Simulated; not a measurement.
# TaSi3: one candidate of a structure search, part 2 of 2

The task: take a trial cell of TaSi3 to zero force and stress.

DFT PBE, scalar-relativistic, plane waves, PAW.

## 4. Final relaxation

The end of the coarse run is made exact in the group found at a tolerance of 0.06 Å and reduced to its primitive cell.

input.yaml

```yaml
crystal:
  lattice:
    - [4.9001584699, 0.0, 0.0]
    - [0.0, 4.9001584699, 0.0]
    - [0.0, 0.0, 4.9001584699]
  atoms:
    - { symbol: Ta, position: [0.0, 0.0, 0.0] }
    - { symbol: Si, position: [0.5, 0.0, 0.0] }
    - { symbol: Si, position: [0.0, 0.5, 0.0] }
    - { symbol: Si, position: [0.0, 0.0, 0.5] }
basis:
  ecutwfc: 420
kpoints:
  mp_grid: { grid: [10, 10, 10] }
hamiltonian:
  xc: pbe
scf:
  occupations: { method: gaussian, width: 0.1 }
output:
  forces: true
  stress: true
  eigenvalues: true
  write_density: true
  write_potential: true
  elf: true
  volumetric_format: npy
relax:
  adjacent_minimum: "off"
  f_tol: 0.01
  max_steps: 80
  cell: { stress_tol: 0.05 }
```

Command:

```console
dft run input.yaml --threads 1 --pin off --max-ram 2560MiB --backend cpu --events-out ev --progress --plain --runs-dir out
```

The program printed (excerpt; [...] marks lines left out):

```text
Warning: RAYON_NUM_THREADS=1 ignored (pool sized by the plan → 1); use --threads N
[...]
Pseudopotentials: kind: paw
Pseudopotential: Ta, paw, valence charge 13, recommended cutoff 420 eV (normal), Ta.paw
Pseudopotential: Si, paw, valence charge 4, recommended cutoff 420 eV (normal), Si.paw
Functional definition: PBE
[...]
Crystal: 4 atoms, lattice volume = 117.660 Å³
Basis set: ecut = 420 eV, 2325 PW (Γ), exchange–correlation on 72×72×72 points (8 copies of the dense FFT grid, shifted against one another)
Bands: 17, of which v1, the nominal top of the filled ones, is band 13 counted from 1 (12 counted from 0)
Symmetry: 48 space group operations
Space group: Pm-3m (ITA 221), of the structure as read, at distance tolerance 4.9e-5 Å
k-points: 56 of 1000
[...]
SCF iter   1: F=—  HF=-11836.589086 eV  |F-HF|=—  |Δ(HF+E_count)|=         —  Δρ=4.30e-3  dr2=1.73e-2  ethr=1.77e-3  ⟨swp⟩=5.6  Hψ=5371  notcnv=0
[...]
  P = ⅓ Tr σ = 0.0007 GPa (0.007 kbar)
--- Band table (eV; the first three rows and the last of 56) ---
  k-point 0: bands = ["-62.3056", "-28.9845", "-28.9845", "-28.9845", "-4.7635", "-1.9468", "-1.9468", "2.7593", "2.7593", "2.7593", "4.6555", "4.6555", "4.6555", "6.2682", "6.2682", "6.2682", "7.5575"]
[...]
--- Relaxed structure (3 steps of the walk, 3 accepted, 1 SCFs on fresh bases) ---
  F+E_penalty+E_count = -11836.59307795 eV   max|allowed force component| = 2.630e-31 eV/Å   (the final SCF, on the basis selected at the relaxed cell)
  cell:  # Å, volume = 118.2709 Å³
    - [4.908618931023234, -2.407412430484045e-34, 0.0]
    - [-2.407412430484045e-34, 4.908618931023234, 0.0]
    - [6.419766481290786e-35, 0.0, 4.908618931023234]
  atoms:
    - { symbol: Ta, position: [-8.881291721520451e-48, -1.7454225459915726e-48, 2.3272300613220964e-49] }
    - { symbol: Si, position: [0.5, 4.864431772367796e-49, 4.189014110379774e-49] }
    - { symbol: Si, position: [7.64410707086368e-49, 0.5, 4.654460122644193e-50] }
    - { symbol: Si, position: [8.459300307441799e-49, 1.5126995398593626e-48, 0.5] }
```

Run time: 16 s. Hardware: 1 thread of Intel Xeon 6975P-C (Granite Rapids), shared host; peak memory 0.48 GiB.

Relaxation path:

| step | E - E(step 1) (eV/cell) | largest force component (eV/Å) | pressure (GPa) | volume (Å³) |
| --- | --- | --- | --- | --- |
| 1 | 0.0000 | 0.0000 | 0.31 | 117.66 |
| 2 | -0.0005 | 0.0000 | -0.05 | 118.37 |
| 3 | -0.0005 | 0.0000 | 0.00 | 118.27 |
| 4 | -0.0006 | 0.0000 | 0.00 | 118.27 |

Step 1 is the start. Step 4 repeats the geometry before it on a plane-wave basis chosen anew for that cell, so its energy need not be comparable with the rows above.

|  | before | after | change |
| --- | --- | --- | --- |
| a (Å) | 4.900 | 4.909 | +0.2 % |
| b (Å) | 4.900 | 4.909 | +0.2 % |
| c (Å) | 4.900 | 4.909 | +0.2 % |
| volume (Å³/atom) | 29.42 | 29.57 | +0.5 % |
| shortest distance (Å) | 2.450 | 2.454 | +0.2 % |
| space group (0.01 Å) | Pm-3m | Pm-3m | same |

The run keeps the 48 symmetry operations of the start, so it could not have lowered the symmetry.

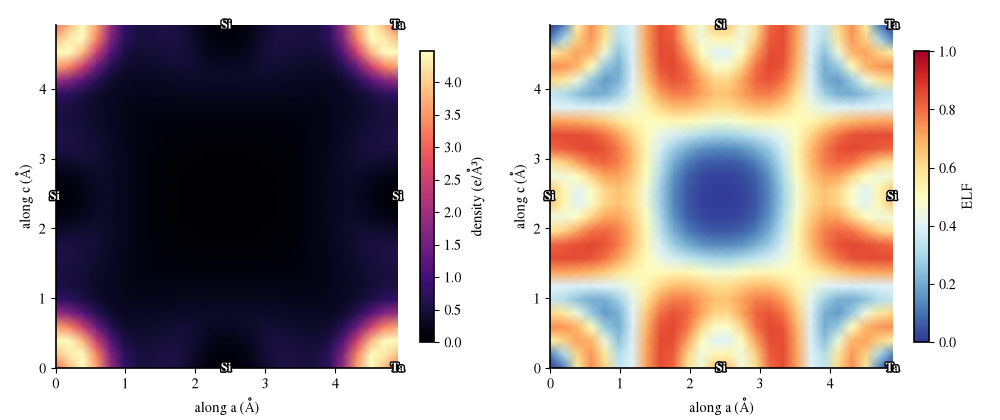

Density (left) and ELF (right) in a lattice plane of the grid's cell (edges 4.91 and 4.91 Å, at 0.000 of the third edge), which holds Ta and Si. Only atoms in the plane are labelled. Both are smooth fields of the valence electrons: close to the nuclei they are not physical.

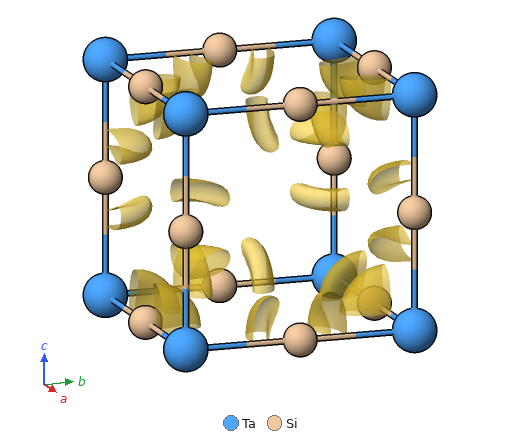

Surface of ELF = 0.79, drawn in one cell.

Maxima of ELF outside the ion cores: 0.86 beside Si, off the lines to its neighbours, 0.9 Å from Si; 0.85 on the Si–Ta line, 0.9 Å from Si.

## 5. A run with other settings

input.yaml

```yaml
crystal:
  lattice:
    - [4.908618931, 0.0, 0.0]
    - [0.0, 4.908618931, 0.0]
    - [0.0, 0.0, 4.908618931]
  atoms:
    - { symbol: Ta, position: [0.0, 0.0, 0.0] }
    - { symbol: Si, position: [0.5, 0.0, 0.0] }
    - { symbol: Si, position: [0.0, 0.5, 0.0] }
    - { symbol: Si, position: [0.0, 0.0, 0.5] }
basis:
  ecutwfc: 420
kpoints:
  mp_grid: { grid: [10, 10, 10] }
hamiltonian:
  xc: pbe
  hubbard: { sites: [{ species: Ta, l: d, u_eff: -5.0 }] }
scf:
  occupations: { method: gaussian, width: 0.1 }
  max_iter: 50
output:
  forces: true
  eigenvalues: true
  stress: true
```

Command:

```console
dft run input.yaml --threads 1 --pin off --max-ram 2560MiB --backend cpu --events-out ev --progress --plain --runs-dir out
```

The program printed (excerpt; [...] marks lines left out):

```text
Warning: RAYON_NUM_THREADS=1 ignored (pool sized by the plan → 1); use --threads N
Ta: projections on atomic orbitals take those of the free atom [Kr 4d10 4f14] 5s2 5p6 5d3 6s2, of charge +0.00 (hamiltonian.pseudopotentials.projection_atoms); the dataset's partial waves leave at most 6.0e-5 of an orbital's norm unspanned inside its sphere
Si: projections on atomic orbitals take those of the free atom [Ne] 3s2 3p2, of charge +0.00 (hamiltonian.pseudopotentials.projection_atoms); the dataset's partial waves leave at most 6.1e-8 of an orbital's norm unspanned inside its sphere
[...]
[... 4 set-up lines as earlier in the session ...]
[...]
Crystal: 4 atoms, lattice volume = 118.271 Å³
[...]
SCF converged after 10 iterations
Free energy (F): -11842.751470 eV
[...]
E sigma→0 (E₀):  -11842.743084 eV
Entropy (-TS):   -0.016771 eV (-4.193 meV/atom)
Fermi energy:    4.214176 eV
[...]
--- Forces (eV/Å), atoms counted from 1 ---
  atom   1  Ta     0.00000000    -0.00000000     0.00000000
  atom   2  Si     0.00000000     0.00000000     0.00000000
  atom   3  Si    -0.00000000    -0.00000000     0.00000000
  atom   4  Si    -0.00000000     0.00000000    -0.00000000
[...]
--- Stress (GPa, compression-positive) ---
       -0.514223      -0.000000       0.000000
        0.000000      -0.514223       0.000000
        0.000000      -0.000000      -0.514223
  P = ⅓ Tr σ = -0.5142 GPa (-5.142 kbar)
--- Band table (eV; the first three rows and the last of 56) ---
  k-point 0: bands = ["-62.0671", "-28.7619", "-28.7619", "-28.7619", "-4.7495", "-1.9080", "-1.9080", "2.7745", "2.7745", "2.7745", "4.4567", "4.4567", "4.4567", "6.2558", "6.2558", "6.2558", "7.5795"]
[...]
Occupation matrices written to <dir>
```

Run time: 5.8 s. Hardware: 1 thread of Intel Xeon 6975P-C (Granite Rapids), shared host; peak memory 0.52 GiB.

## 6. Can this result be trusted?

The run converged and reported no error. That alone doesn't make the input a sound one.

In the input, hamiltonian.hubbard.sites is [{species: Ta, l: d, u_eff: -5.0}]. A U of this value distorts the shell's occupations and the levels near the Fermi energy.

The way back: delete hamiltonian.hubbard.sites.

```tsv
run	ending	energy change	pressure (GPa)	gap (eV)	force (eV/Å)	cycles	time
step 4	converged	0	0.0	0.00	0.00	-	16 s
altered	converged	-1.54 eV/atom (U changed: no physical gain or loss)	-0.5	0.00	0.00	10	5.8 s
```

Changing the Hubbard U moves the energy by -1.54 eV/atom, and the pressure goes from 0.0 to -0.5 GPa. The U term adds an energy of its own, so the shift says nothing about which run is better.

## 7. Outcome

The summary covers parts 1 to 2. Changes of volume or cell count from the first structure of part 1.

| quantity | value |
| --- | --- |
| symmetry at the end (tolerance 0.05 Å) | space group Pm-3m (No. 221) |
| conventional cell | a = 4.909 Å, b = 4.909 Å, c = 4.909 Å, α = 90.00°, β = 90.00°, γ = 90.00° |
| volume | 29.57 Å³/atom |
| energy over the elements | +0.77 eV/atom |
| gap on the mesh | none (metal) |

What this shows: The space group Pm-3m (No. 221) is kept, and the volume per atom grows by 99.1 % from the first guess. With a positive formation energy it can't be a ground state. No finished test with a distortion of lower symmetry is shown, so the end may be a saddle point. Spin-orbit coupling is left out for Ta.
